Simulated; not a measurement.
# ZrGe (model cell, started as zinc blende), mode at q = (0.25, -0.5, -0.25) of 36.9i cm⁻¹, pattern of space group no. 121: energy from the parent against largest atomic shift, fitted and tested on a withheld row

System: ZrGe (model cell, started as zinc blende), mode at q = (0.25, -0.5, -0.25) of 36.9i cm⁻¹, pattern of space group no. 121, 4 Zr and 4 Ge in the cell. Cell as run: a = 5.999, b = 5.999, c = 7.347 Å, angles 65.9, 65.9, 90.0°, 8 atoms. From the study “ZrGe (model cell, started as zinc blende): a soft mode frozen in”.

Method: DFT LDA, scalar-relativistic, plane waves, PAW. Settings shared by all rows: cutoff 420 eV, Gaussian occupations, smearing width 0.1 eV. Each path keeps the symmetry of its pattern, so a lower phase may lie along a pattern not tried. The starting cell was built on a prototype and not taken from a measurement, so the phase need not exist.

Computed values, one withheld:

```tsv
largest atomic shift (Å)	energy from the parent (meV/atom)
0	0.00
0.04	-0.24
0.08	-0.91
0.14	-2.41
0.22	-4.32
0.32	-4.42
0.45	1.85
0.6	?
```

Choose a law, fit it, and give the withheld energy from the parent (largest atomic shift = 0.6 Å).

**Law.** Measured from the parent, where it is zero, the energy is expanded in even powers of the amplitude, as for a mode whose two signs are alike. In symbols, E = c2 u² + c4 u⁴ + c6 u⁶, with energy from the parent in meV/atom.

**Fit.** Least squares on 6 rows gives c2 = -143.732, c4 = 1216.9 and c6 = -2281.61.

```tsv
largest atomic shift (Å)	computed	fit	computed − fit
0.04	-0.24	-0.227	-0.013
0.08	-0.91	-0.871	-0.039
0.14	-2.41	-2.367	-0.043
0.22	-4.32	-4.365	0.045
0.32	-4.42	-4.408	-0.012
0.45	1.85	1.849	0.001
```

The quadratic term is negative, so the parent is unstable along this mode; the fit's minimum lies at u = 0.273 Å, 4.9 meV/atom down.

**Prediction.** At largest atomic shift = 0.6 Å the law predicts -0.484 meV/atom. The computed value is 16.01 meV/atom, 16.494 above the prediction (3407.3 % of it). The row lies beyond the fitted rows, so this is an extrapolation. The miss is 530 times the rms residual of the fit, 0.031.

So the prediction fails: the law follows the fitted rows but not this one.

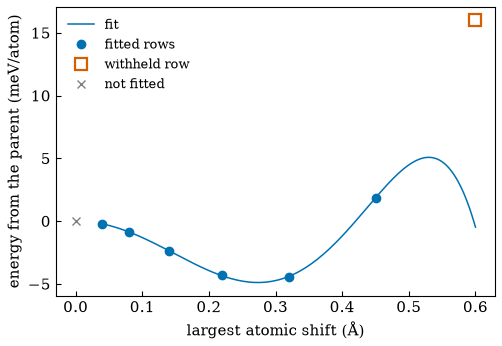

The rows, the fitted law and the withheld row.

Wall times in the study that this comes from, which may hold more runs than are used here (LDA, ZrGe, cutoff 420 eV), all on 4 threads of Arm Neoverse V1, shared host:

| run | atoms | k-mesh | q-mesh | runs | wall time |
| --- | --- | --- | --- | --- | --- |
| SCF | 2 | 6×6×6 | – | 1 | 0.57 s |
| cell relaxation | 2 | 12×12×12 | – | 2 | 4.1 to 8.7 s each |
| DFPT phonons | 2 | 12×12×12 | – | 1 | 14 s |
| DFPT phonons | 2 | 12×12×12 | 4×4×4 | 1 | 8.1 min |
| SCF | 8 | 8×8×8 | – | 9 | 17 to 23 s each |

[Logs are printed without paths, hosts, clocks, repeated set-up lines and the standing remarks that a program may print on its own settings, such as how far it seeks lower states.]

[Hosts, paths, dates, database ids (printed as entryN), source tags and the programs' standing remarks are cut or masked in the printed files.]
